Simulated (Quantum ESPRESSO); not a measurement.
# ZnBr₂ and CdBr₂: how the bands change down the column

ZnBr₂ and CdBr₂ in single layers of one structure, both calculated in Quantum ESPRESSO with the PBE functional and spin–orbit coupling. They differ in one element alone, Zn and Cd, which stand in one column of the periodic table. Each panel has its zero at its own valence-band top.

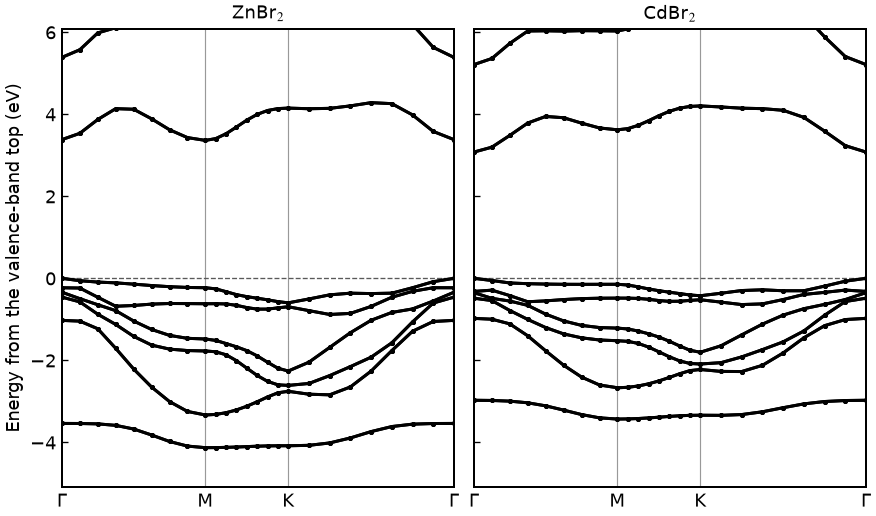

| compound | a (Å) | gap on the path (eV) | kind | valence top | conduction bottom |
| --- | --- | --- | --- | --- | --- |
| ZnBr₂ | 3.80 | 3.36 | indirect | Γ | M |
| CdBr₂ | 4.07 | 3.08 | direct | Γ | Γ |

From ZnBr₂ to CdBr₂ the gap falls, from 3.36 to 3.08 eV. ZnBr₂ is indirect and CdBr₂ is direct. Spin–orbit coupling is included.

Wall times in the study that this comes from, which may hold more runs than are used here (Quantum ESPRESSO's pw.x, PBE, spin-orbit, 3 atoms), on shared hosts:

| run | formula | k-mesh | cutoff | hardware | wall time |
| --- | --- | --- | --- | --- | --- |
| SCF | ZnBr2 | 9×9×1 | 76 Ry | 4 MPI ranks of Intel Xeon 6975P-C (Granite Rapids) | 1.8 min |
| bands at fixed density | ZnBr2 | – | 76 Ry | 4 MPI ranks of Intel Xeon 6975P-C (Granite Rapids) | 66 s |
| SCF | CdBr2 | 9×9×1 | 94 Ry | 8 MPI ranks of Arm Neoverse V2 | 1.7 min |
| bands at fixed density | CdBr2 | – | 94 Ry | 8 MPI ranks of Arm Neoverse V2 | 64 s |

Each time is that of one step. Some steps read the files of earlier runs, which need not all be listed here.

[This study's Quantum ESPRESSO runs used version 7.5.]
